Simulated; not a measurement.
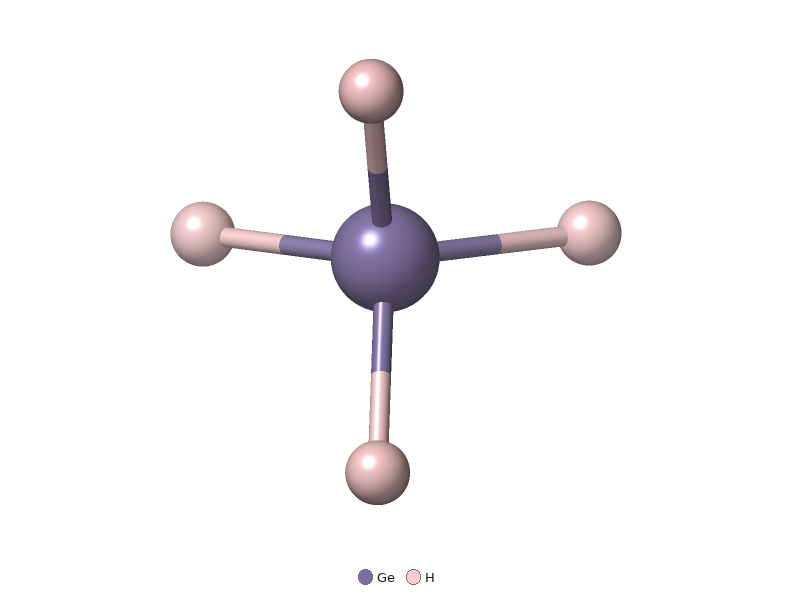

The picture shows a molecular structure as a ball-and-stick model. Every bond is drawn as one stick, whatever its order.

The geometry was computed by an optimisation with PBE0-D4/def2-TZVP.

Describe the molecule.

The molecule is GeH₄. This geometry has Td symmetry. Coordination: 1 Ge tetrahedral.

More results for the same structure follow; atom numbers are the same in all pictures, views and colours differ.

**Thermal motion**

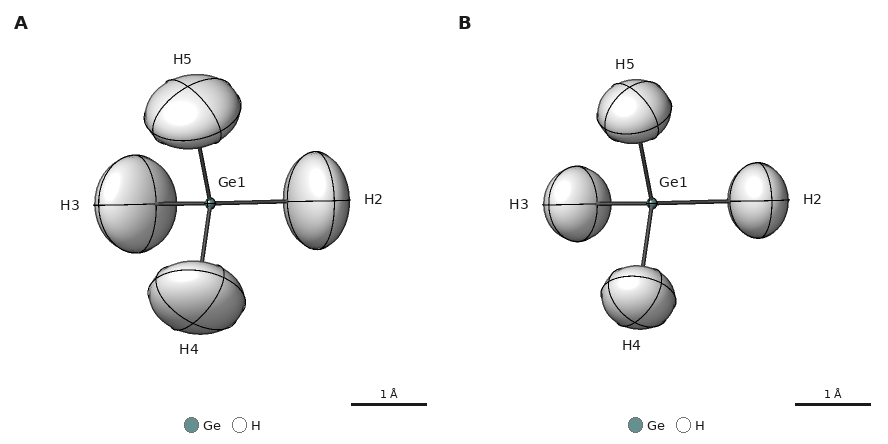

Displacement ellipsoids at the 50 % level, scaled by 3, from the internal vibrations of the free molecule (harmonic, no overall translation or rotation; no half-axis is drawn under 0.075 Å). Vibrations computed with RKS PBE0-D4/def2-TZVP. One panel is for 0 K (zero-point motion alone), the other for 900 K.

Which panel is for 900 K?

A.

How much does the mean-square displacement of H3 grow, and why?

U_eq goes from 0.0105 to 0.0160 Å², a factor of 1.5. The lowest modes (from 821 cm⁻¹) begin to be excited.

**Electronic properties**

Properties computed with RKS PBE0-D4/def2-TZVPP.

Give the HOMO energy (Kohn–Sham orbital) at this level.

−9.65 eV.

Give the HOMO–LUMO gap at this level.

10.72 eV.

**Charges**

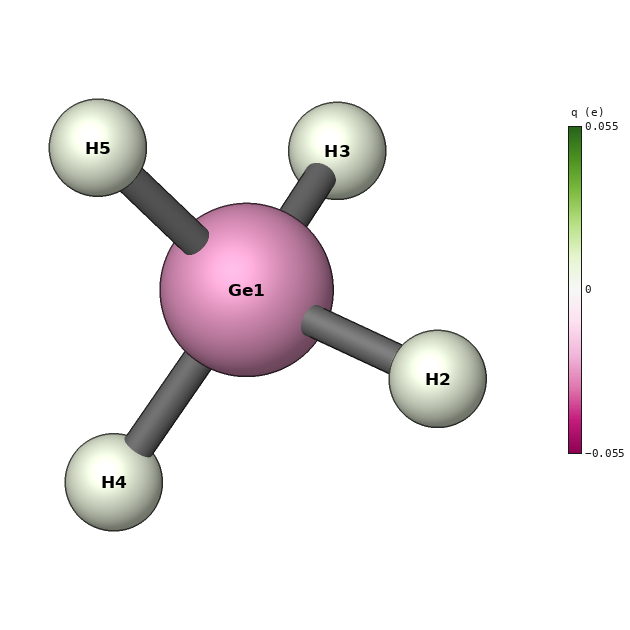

Atoms are coloured by their Mulliken charges. Properties computed with RKS PBE0-D4/def2-TZVP.

List the Mulliken charges.

```csv
atom,value (e)
Ge1,−0.03
H2,0.01
H3,0.01
H4,0.01
H5,0.01
```

**Vibrations**

Harmonic vibrations computed with RKS PBE0-D4/def2-TZVP at a stationary point of the same level.

List the wavenumbers.

9 modes: 821, 821, 821, 924, 924, 2169, 2175, 2175, 2175 cm⁻¹.

Mulliken values depend strongly on the basis set and can even reverse the polarity of a bond.

Wall time of the runs with 5 atoms in the input: PBE0-D4/def2-TZVPP, 0.6 s; PBE0-D4/def2-TZVP relaxation, 2.6 s; PBE0-D4/def2-TZVP vibrational analysis, 7.5 s. They ran on 2 threads of Arm Neoverse V2. Launch command: `dft run in.yaml --threads 2 --pin off --events-out ev --progress --plain --max-ram 4352MiB`. This isn't a like-for-like benchmark. The hosts were shared, so the times are rough. The program was a development build.
